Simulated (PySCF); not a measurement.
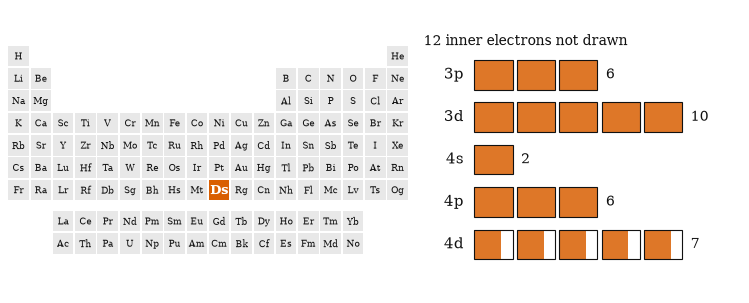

**Figure 1.** Left, the place of darmstadtium in the periodic table; right, the outer shells of the nominal configuration: a box for each of the 2l + 1 orbitals, shaded by the share of the shell that is filled, with the electron count at the right.

**Atomic calculation, with input and output: Ds⁶⁷⁺**

- system: Ds⁶⁷⁺, configuration 1s2 2s2 2p6 3s2 3p6 3d10 4s2 4p6 4d7, multiplicity 4.
- method: unrestricted PBE0, even-tempered 17s14p8d4f3g, spin-free X2C-1e, Gaussian nucleus (PySCF)

### Log (extracts)
```
damping factor = 0
level_shift factor = 0
DIIS = <class 'pyscf.scf.diis.CDIIS'>
diis_start_cycle = 1
diis_space = 10
diis_damp = 0
SCF conv_tol = 1e-09
SCF conv_tol_grad = None
number electrons alpha = 23  beta = 20
XC functionals = PBE0
    C. Adamo and V. Barone.,  J. Chem. Phys. 110, 6158 (1999)
    M. Ernzerhof and G. E. Scuseria.,  J. Chem. Phys. 110, 5029 (1999)
cycle= 1 E= -40975.4659141208  delta_E= -0.0389  |g|= 0.076  |ddm|= 0.035
cycle= 2 E= -40975.4659179233  delta_E= -3.8e-06  |g|= 0.00316  |ddm|= 0.0012
cycle= 3 E= -40975.4659179571  delta_E= -3.38e-08  |g|= 0.000426  |ddm|= 9.72e-05
cycle= 4 E= -40975.4659179576  delta_E= -5.09e-10  |g|= 3.02e-06  |ddm|= 1.02e-05
converged SCF energy = -40975.4659179576  <S^2> = 3.7500359  2S+1 = 4.0000179
```

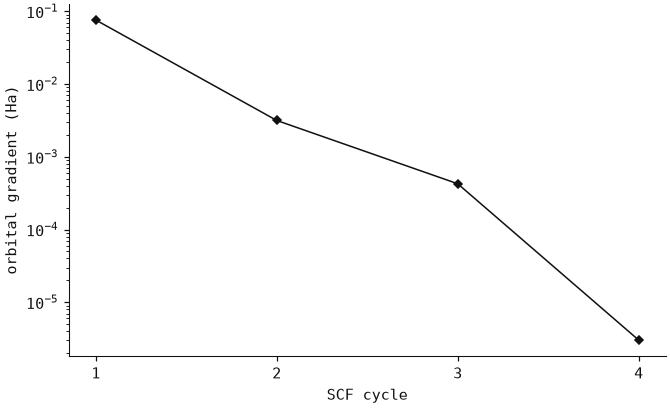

**Figure 2.** Convergence: orbital gradient against the SCF cycle. The residual falls at every step. It goes from 0.076 to 3.0×10⁻⁶ in 4 steps.

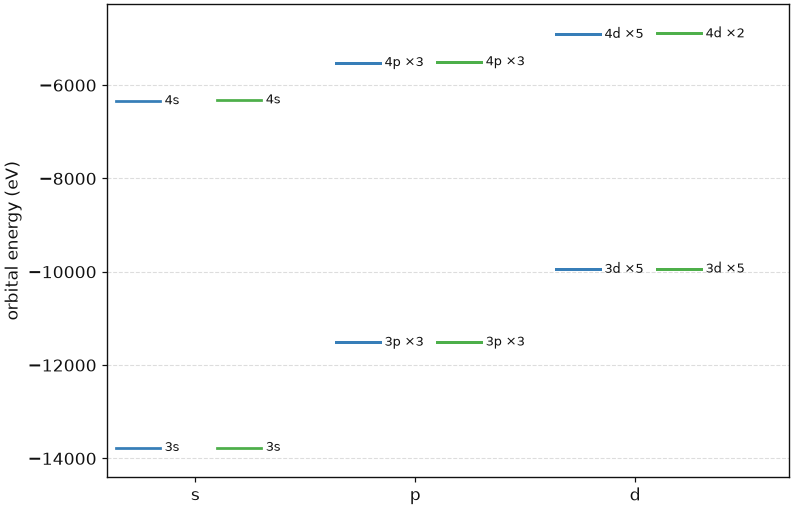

**Figure 3.** Orbital energies of the mean field, from the top down to −13.77 keV, by angular momentum, α spin at the left of each column and β at the right; ×n counts the orbitals under one label. The highest filled orbital is 4d β at −4891 eV, the lowest empty one d β at −4864 eV.

### Input file
```python
from pyscf import gto, scf, dft, mp, cc
mol = gto.M(atom="Ds 0 0 0", charge=67, spin=3, symmetry="D2h",
            basis=gto.etbs([(0, 17, 11, 2.5), (1, 14, 15, 2.5), (2, 8, 15, 2.5), (3, 4, 67, 2.7), (4, 3, 100, 2.7)]),
            nucmod="G")
mol.nucprop = {"Ds": {"mass": 282}}
mol.build()
mf = dft.UKS(mol, xc="PBE0").sfx2c1e()
mf.irrep_nelec = {'Ag': (8, 7), 'B1g': (2, 2), 'B2g': (2, 1), 'B3g': (2, 1), 'B1u': (3, 3), 'B2u': (3, 3), 'B3u': (3, 3)}
mf.kernel()
```

The script is an equivalent of what the driver set up; the driver started from orbitals of its own, so the log can be shorter than this script's would be, and it computed the properties (radii, ⟨L²⟩, response) afterwards. It held the occupations shell by shell, which the script's counts by irreducible representation don't always enforce.

The run was one of a batch that the task file lists, launched with:
```bash
OMP_NUM_THREADS=1 python <driver script> TASK.json OUT
```

### Summary

- outcome: converged
- total energy: −40975.4659 hartree
- ⟨S²⟩: 3.750
- ⟨L²⟩: 12.00
- SCF iterations: 4
- hardware: 1 thread of Intel Xeon, 163 GiB of memory available, shared host
- wall time: 4.4 s
